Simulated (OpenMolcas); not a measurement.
## Excited-state calculation of NO3 (charge −1) (part 1 of 3)

- system: NO3 (nitrate), charge −1
- method: CASPT2/ANO-RCC-VTZP, DKH2 (OpenMolcas 26.06)

The geometry comes from this level: PBE0-D4/def2-TZVPD.

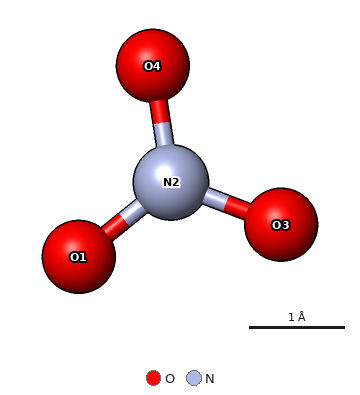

The input geometry (ball-and-stick view, seen on its broad side; atoms are numbered from 1 in the order of the input).

The input
```
&GATEWAY
  Coord = coord.xyz
  Basis = ANO-RCC-VTZP
  Group = NoSym
  RICD

&SEWARD

&RASSCF
  FileOrb = $CurrDir/step2.RasOrb
  Spin = 1
  Nactel = 10 0 0
  Inactive = 11
  Ras2 = 10
  CIRoot = 3 3 1
  OrbListing = Nothing
  OrbAppear = Compact

&CASPT2
  Multistate = all
  Imaginary = 0.2

&RASSI
  NrOfJobIphs = 1 all
  IphNames
  JOBMIX
  EJob
```

File coord.xyz
```
4

O      0.296520     0.524040     1.091530
N      0.000000     0.000000     0.000000
O      0.470440    -1.113360    -0.305120
O     -0.766950     0.589330    -0.786420
```

Machine: 1 thread of Arm Neoverse V2, 24 GiB of memory available, shared host.

Launch command:
```bash
export MOLCAS_MEM=1860
pymolcas step3.input > step3.log
```

The program's output
```
--- Start Module: gateway ---

                                              &GATEWAY

                       available to each process: 1.9 GB of memory, 1 thread

++    Symmetry information:
      ---------------------

                    Character Table for C1

                             E
                    a        1  x, y, xy, Rz, z, xz, Ry, yz, Rx, I
--

++    Basis set information:
      ----------------------

      Basis set label: O.ANO-RCC...4S3P2D1F.

      Electronic valence basis set:
      ------------------
      Associated Effective Charge   8.000000 au
      Associated Actual Charge      8.000000 au
      Nuclear Model: Point charge

      Shell  nPrim  nBasis  Cartesian Spherical Contaminant
         s      14       4        X
         p       9       3        X
         d       4       2                 X
         f       3       1                 X

      Basis set label: N.ANO-RCC...4S3P2D1F.

      Electronic valence basis set:
      ------------------
      Associated Effective Charge   7.000000 au
      Associated Actual Charge      7.000000 au
      Nuclear Model: Point charge

      Shell  nPrim  nBasis  Cartesian Spherical Contaminant
         s      14       4        X
         p       9       3        X
         d       4       2                 X
         f       3       1                 X

      Basis set label: O.ANO-RCC...4S3P2D1F.

      Electronic valence basis set:
      ------------------
      Associated Effective Charge   8.000000 au
      Associated Actual Charge      8.000000 au
      Nuclear Model: Point charge

      Shell  nPrim  nBasis  Cartesian Spherical Contaminant
         s      14       4        X
         p       9       3        X
         d       4       2                 X
         f       3       1                 X
--

++    Molecular structure info:
      -------------------------

                    ************************************************
                    **** Cartesian Coordinates / bohr, angstrom ****
                    ************************************************

     Center  Label                x              y              z                     x              y              z
        1      O1               0.560342       0.990292       2.062693              0.296520       0.524040       1.091530
        2      N2               0.000000       0.000000       0.000000              0.000000       0.000000       0.000000
        3      O3               0.889003      -2.103945      -0.576593              0.470440      -1.113360      -0.305120
        4      O4              -1.449325       1.113672      -1.486118             -0.766950       0.589330      -0.786420

                    ***************************************
                    *    InterNuclear Distances / bohr    *
                    ***************************************

               1 O1            2 N2            3 O3            4 O4
    1 O1       0.000000
    2 N2       2.355708        0.000000
    3 O3       4.080215        2.355711        0.000000
    4 O4       4.080202        2.355708        4.080206        0.000000

                    *******************************************
                    *    InterNuclear Distances / angstrom    *
                    *******************************************

               1 O1            2 N2            3 O3            4 O4
    1 O1       0.000000
    2 N2       1.246587        0.000000
    3 O3       2.159157        1.246588        0.000000
    4 O4       2.159150        1.246587        2.159152        0.000000

                    **************************************
                    *    Valence Bond Angles / degree    *
                    **************************************
                          Atom centers                 Phi
                      1 O1       2 N2       3 O3       120.00
                      1 O1       2 N2       4 O4       120.00
                      3 O3       2 N2       4 O4       120.00
--

            Nuclear Potential Energy            118.37254346 au

--- Stop Module: gateway /rc=_RC_ALL_IS_WELL_ ---

--- Start Module: seward ---

                                              &SEWARD

                       available to each process: 1.9 GB of memory, 1 thread

               SEWARD will generate:
                  Multipole Moment integrals up to order  2
                  Kinetic Energy integrals
                  Nuclear Attraction integrals (point charge)
                  One-Electron Hamiltonian integrals
                  Velocity integrals
                  Relativistic Douglas-Kroll-Hess integrals:
                    - Parametrization         : EXP
                    - DKH order of Hamiltonian: 2
                    - DKH order of Properties : 0
                         - multipole moment operators
                         - electric potential operators
                         - contact operators
                  Orbital angular momentum around (  0.0000   0.0000  -0.0000 )
                  Velocity quadrupole around (  0.0000   0.0000  -0.0000 )
                  Atomic mean-field integrals
                  RI decomposed two-electron repulsion integrals stored Cholesky style
                   - acCD auxiliary basis
                   - CD Threshold:   1.00E-04

                   Integrals are discarded if absolute value <: 1.00E-14
                   Integral cutoff threshold is set to       <: 1.00E-16

            Nuclear Potential Energy            118.37254346 au

      Basis set specifications :
      Symmetry species         a
      Basis functions          120

--- Stop Module: seward /rc=_RC_ALL_IS_WELL_ ---
--- Module seward spent 4 seconds ---

--- Start Module: rasscf ---

                                              &RASSCF

                       available to each process: 1.9 GB of memory, 1 thread

      Header of the ONEINT file:
      --------------------------

      OrdInt status: non-squared

      Cartesian coordinates in angstrom:
      -----------------------------------------------------
      No.  Label        X            Y            Z
      -----------------------------------------------------
       1   O1         0.29652000   0.52404000   1.09153000
       2   N2         0.00000000   0.00000000   0.00000000
       3   O3         0.47044000  -1.11336000  -0.30512000
       4   O4        -0.76695000   0.58933000  -0.78642000
      -----------------------------------------------------
      Nuclear repulsion energy =  118.37254346

++    Wave function specifications:
      -----------------------------

      Number of closed shell electrons          22
      Number of electrons in active shells      10
      Max number of holes in RAS1 space          0
      Max nr of electrons in RAS3 space          0
      Number of inactive orbitals               11
      Number of active orbitals                 10
      Number of secondary orbitals              99
      Spin quantum number                      0.0
      State symmetry                             1
--

++    Orbital specifications:
      -----------------------

      Symmetry species                           1
                                                 a
      Frozen orbitals                            0
      Inactive orbitals                         11
      Active orbitals                           10
      RAS1 orbitals                              0
      RAS2 orbitals                             10
      RAS3 orbitals                              0
      Secondary orbitals                        99
      Deleted orbitals                           0
      Number of basis functions                120
--

++    CI expansion specifications:
      ----------------------------

      Number of CSFs                         19404
      Number of spin combinations            31878
      Number of determinants                 63504
      Number of root(s) required                 3
      Root chosen for geometry opt.              3
      CI roots used                              1     2     3
      weights                                0.333 0.333 0.333
      highest root included in the CI            3
      max. size of the explicit Hamiltonian    200
--

++    Optimization specifications:
      ----------------------------

      RASSCF algorithm: LK RI/DF
      Maximum number of macro iterations       200
      Maximum number of SX iterations          100
      Threshold for RASSCF energy            1.000E-08
      Threshold for max MO rotation          1.000E-01
      Threshold for max BLB element          1.000E-04
      Level shift parameter                  5.000E-01
      Make Quasi-Newton update
--

      The MO-coefficients are taken from the file:
      step2.RasOrb
      Title: RASSCF average (pseudo-natural) orbitals

      Total molecular charge   -1.00

      ************************************************************************************************************************
      *                                            Wave function control section                                             *
      ************************************************************************************************************************

                                         RASSCF iterations: Energy and convergence statistics
                                         ----------------------------------------------------

          iter iter root      energy       change     param      element    value   shift minimum  type update hh:mm:ss
 Nr of preliminary CI iterations:   5
        1   1    6    0  -279.23926453    0.00E+00   2.83E-04    9  30 1 -1.02E-04*  0.19   0.00    SX    NO    0:00:01
        2   1    6    0  -279.23926465   -1.22E-07*  8.94E-05   16  47 1 -2.90E-05   0.19   0.00    SX    NO    0:00:00
        3   2    6    0  -279.23926785   -3.20E-06*  8.44E-05   17  39 1 -2.77E-05   0.19   0.00    SX    NO    0:00:00
        4   6    6    0  -279.23926885   -1.01E-06*  1.64E-04   14  25 1  5.78E-05   0.19   0.00    SX    NO    0:00:01
        5   4    6    0  -279.23926890   -4.59E-08*  2.97E-04    9  30 1  4.51E-05   0.19   1.35    QN   YES    0:00:01
        6   5    6    0  -279.23926890   -8.84E-10   1.38E-04    9  30 1 -5.15E-05   0.19   0.54    LS   YES    0:00:01
      Convergence after  6 iterations
        7   4    6    0  -279.23926892   -1.89E-08*  1.38E-04    8  30 1  2.61E-05   0.19   0.54    LS   YES    0:00:01

      ************************************************************************************************************************
                                                      Wave function printout:
                       occupation of active orbitals, and spin coupling of open shells (u,d: Spin up or down)
      ************************************************************************************************************************

      Note: transformation to natural orbitals
      has been made, which may change the order of the CSFs.

      printout of CI-coefficients larger than  0.05 for root  1
      energy=    -279.375379
      conf/sym  1111111111     Coeff  Weight
             1  2222200000  -0.95283 0.90789
             7  222u2d0000   0.14091 0.01985
           102  2220220000   0.08940 0.00799
           162  2202220000   0.10561 0.01115
           246  0222200020   0.05960 0.00355

      printout of CI-coefficients larger than  0.05 for root  2
      energy=    -279.203637
      conf/sym  1111111111     Coeff  Weight
             2  2222ud0000   0.94763 0.89801
            17  2u222d0000   0.09246 0.00855
            42  222ud20000   0.11042 0.01219
            75  2u22du0d00   0.06764 0.00458
           177  2ud2220000   0.15962 0.02548
           889  0222ud0020  -0.06323 0.00400

      printout of CI-coefficients larger than  0.05 for root  3
      energy=    -279.138791
      conf/sym  1111111111     Coeff  Weight
             2  2222ud0000   0.09947 0.00989
            17  2u222d0000  -0.93745 0.87882
            30  22220u0d00  -0.07835 0.00614
            33  22220u00d0   0.05957 0.00355
            57  22u2d20000  -0.22343 0.04992
           132  2u2d220000  -0.05675 0.00322
          1929  0u222d0020   0.06213 0.00386

      Natural orbitals and occupation numbers for root  1
      sym 1:   1.970870   1.984938   1.950483   1.966144   1.978204   0.074329   0.012750   0.022104   0.031221   0.008958

      Natural orbitals and occupation numbers for root  2
      sym 1:   1.972245   1.938172   1.961691   1.990782   1.030870   1.030264   0.007550   0.021203   0.030885   0.016336

      Natural orbitals and occupation numbers for root  3
      sym 1:   1.971996   1.064298   1.935938   1.989450   1.901139   1.057346   0.011539   0.018390   0.033631   0.016272

      ************************************************************************************************************************
      *                                                    Final results                                                     *
      ************************************************************************************************************************

++    Final optimization conditions:
      ------------------------------

      Average CI energy                            -279.23926892
      RASSCF energy for state  3                   -279.13879117
      Super-CI energy                                -0.00000002
      RASSCF energy change                            0.00000000
      Max change in MO coefficients               2.019E-04
      Max non-diagonal density matrix element     1.378E-04
      Maximum BLB matrix element                  2.605E-05
      (orbital pair   8,  30 in symmetry   1)
      Norm of electronic gradient            7.895E-02
--

      Final state energy(ies):
      ------------------------

::    RASSCF root number  1 Total energy:   -279.37537859
::    RASSCF root number  2 Total energy:   -279.20363700
::    RASSCF root number  3 Total energy:   -279.13879117
      Von Neumann Entropy (Root   1) =  0.53030

      Mulliken population analysis for root number:  1
      -----------------------------------------------

++    Molecular charges:
      ------------------

      Mulliken charges per centre
      ---------------------------

                O1      N2      O3      O4
      Total    8.5539  6.1696  8.5606  8.7159

      N-E     -0.5539  0.8304 -0.5606 -0.7159

      Total electronic charge=   32.000000

      Total            charge=   -1.000000
--

      Expectation values of various properties for root number:  1
      -----------------------------------------------------------

++    Molecular properties:
      ---------------------
```

The OpenMolcas run behind this (4 atoms in its input) took 78 s on one thread of Arm Neoverse V2. The machine was shared, so the time is rough.
